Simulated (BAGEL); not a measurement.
# HSi (SMILES [SiH]) at UHF/def2-TZVPPD (density fitting with cc-pvqz-jkfit)

Aim: the vertical doublet–quartet gap of HSi at UHF/def2-TZVPPD (density fitting with cc-pvqz-jkfit), from 2 runs. 

The calculation is run with BAGEL 1.2.2.

## (1) The molecule

HSi: 2 atoms, total charge 0, spin state doublet. As SMILES, `[SiH]`. The shape is that of a PBE0-D4/def2-TZVP optimisation.

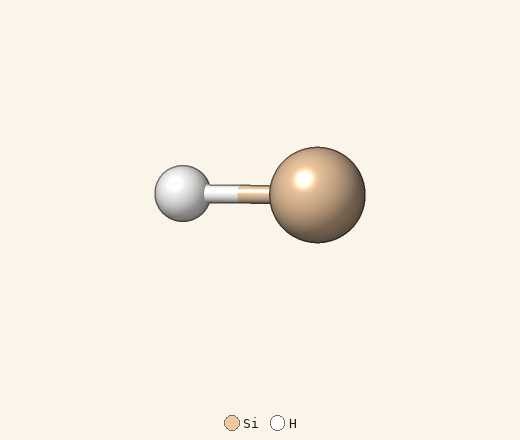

The structure, seen from a chosen angle (silicon light orange, hydrogen white).

## (2) A single-point energy at UHF/def2-TZVPPD (density fitting with cc-pvqz-jkfit)

Contents of calc.json:

```json
{ "bagel" : [

{
  "title" : "molecule",
  "basis" : "def2-tzvppd.json",
  "df_basis" : "cc-pvqz-jkfit",
  "angstrom" : true,
  "geometry" : [
    { "atom" : "Si", "xyz" : [    0.000000,    0.000000,   -0.007580 ] },
    { "atom" : "H", "xyz" : [    0.000000,    0.000000,    1.524140 ] }
  ]
},
{
  "title" : "uhf",
  "nopen" : 1
},
{
  "title" : "print",
  "file" : "orbitals.molden",
  "orbitals" : true
}

]}
```

The basis set def2-TZVPPD is read from a file made from the Basis Set Exchange's data (not shown).

On the command line:

```console
BAGEL_NUM_THREADS=1 BAGEL calc.json > calc.out
```

The log of the run:

```text
* using 1 threads per process

  ===============================================================
  ===============================================================

  *** Geometry ***

  { "atom" : "Si", "xyz" : [      0.000000,      0.000000,     -0.014324 ] },
  { "atom" : "H", "xyz" : [      0.000000,      0.000000,      2.880207 ] },

  Number of auxiliary basis functions:      199

  Since a DF basis is specified, we compute 2- and 3-index integrals:
    o Being stored without compression. Storage requirement is 0.007 GB

  Number of basis functions:       65
  Number of electrons      :       15

    * METHOD: MOLECULE                             0.03

  *** Open-shell HF ***

  === Nuclear Repulsion ===
     4.8367070675

      * DIIS with orbital gradients will be used.

  === UHF iteration (def2-tzvppd.json) ===
      0       -289.41229669          0.01225773           0.01
      1       -289.43086165          0.00385852           0.01
      2       -289.43349500          0.00133328           0.01
      3       -289.43418238          0.00027960           0.01
      4       -289.43426396          0.00011501           0.01
      5       -289.43429159          0.00002696           0.01
      6       -289.43429519          0.00000945           0.01
      7       -289.43429662          0.00000493           0.01
      8       -289.43429740          0.00000260           0.01
      9       -289.43429774          0.00000067           0.01
     10       -289.43429776          0.00000012           0.01
     11       -289.43429776          0.00000005           0.01
     12       -289.43429776          0.00000002           0.01
     13       -289.43429776          0.00000001           0.01
    * SCF iteration converged.

    * S^2 (UHF) is 0.7734

    * Permanent dipole moment:
           (    0.000000,     0.000000,    -0.080948) a.u.

    * METHOD: UHF                                  0.14

    * METHOD: PRINT                                0.01

  ===============================================================
```

Wall time 0.36 s (1 thread of Arm Neoverse V2, shared host).

## (3) The quartet at the same level

calc.json, as its differences from that of step 2:

```diff
@@ -12,11 +12,4 @@
 },
-{
-  "title" : "uhf",
-  "nopen" : 1
-},
-{
-  "title" : "print",
-  "file" : "orbitals.molden",
-  "orbitals" : true
-}
+{ "title" : "uhf", "charge" : 0, "nopen" : 3 },
+{ "title" : "print", "file" : "orbitals.molden", "orbitals" : true }
```

The basis set def2-TZVPPD is read from a file made from the Basis Set Exchange's data (not shown).

On the command line:

```console
BAGEL_NUM_THREADS=1 BAGEL calc.json > calc.out
```

The log of the run:

```text
* using 1 threads per process

  ===============================================================
  ===============================================================

  *** Geometry ***

  { "atom" : "Si", "xyz" : [      0.000000,      0.000000,     -0.014324 ] },
  { "atom" : "H", "xyz" : [      0.000000,      0.000000,      2.880207 ] },

  Number of auxiliary basis functions:      199

  Since a DF basis is specified, we compute 2- and 3-index integrals:
    o Being stored without compression. Storage requirement is 0.007 GB

  Number of basis functions:       65
  Number of electrons      :       15

    * METHOD: MOLECULE                             0.03

  *** Open-shell HF ***

  === Nuclear Repulsion ===
     4.8367070675

      * DIIS with orbital gradients will be used.

  === UHF iteration (def2-tzvppd.json) ===
      0       -289.35869289          0.01232902           0.01
      1       -289.38511920          0.00555409           0.01
      2       -289.39200417          0.00365760           0.01
      3       -289.39644625          0.00168851           0.01
      4       -289.39744897          0.00057547           0.01
      5       -289.39764984          0.00027501           0.01
      6       -289.39772174          0.00013396           0.01
      7       -289.39773967          0.00004523           0.01
      8       -289.39774146          0.00000690           0.01
      9       -289.39774154          0.00000163           0.01
     10       -289.39774155          0.00000046           0.01
     11       -289.39774155          0.00000015           0.01
     12       -289.39774155          0.00000006           0.01
     13       -289.39774155          0.00000002           0.01
     14       -289.39774155          0.00000001           0.01
    * SCF iteration converged.

    * S^2 (UHF) is 3.7533

    * Permanent dipole moment:
           (    0.000000,     0.000000,     0.061935) a.u.

    * METHOD: UHF                                  0.15

    * METHOD: PRINT                                0.01

  ===============================================================
```

Wall time 0.34 s (1 thread of Arm Neoverse V2, shared host).

## (4) Outcome

Level: UHF/def2-TZVPPD (density fitting with cc-pvqz-jkfit).

| quantity | value |
| --- | --- |
| doublet: total energy | -289.43430 Eh |
| doublet: dipole moment | 0.21 D |
| doublet: ⟨S²⟩ | 0.773 |
| quartet: total energy | -289.39774 Eh |
| quartet: dipole moment | 0.16 D |
| quartet: ⟨S²⟩ | 3.753 |
| vertical energy of the quartet above the doublet | 0.995 eV |

In words: At this shape the quartet lies 0.99 eV (22.9 kcal/mol) above the doublet.
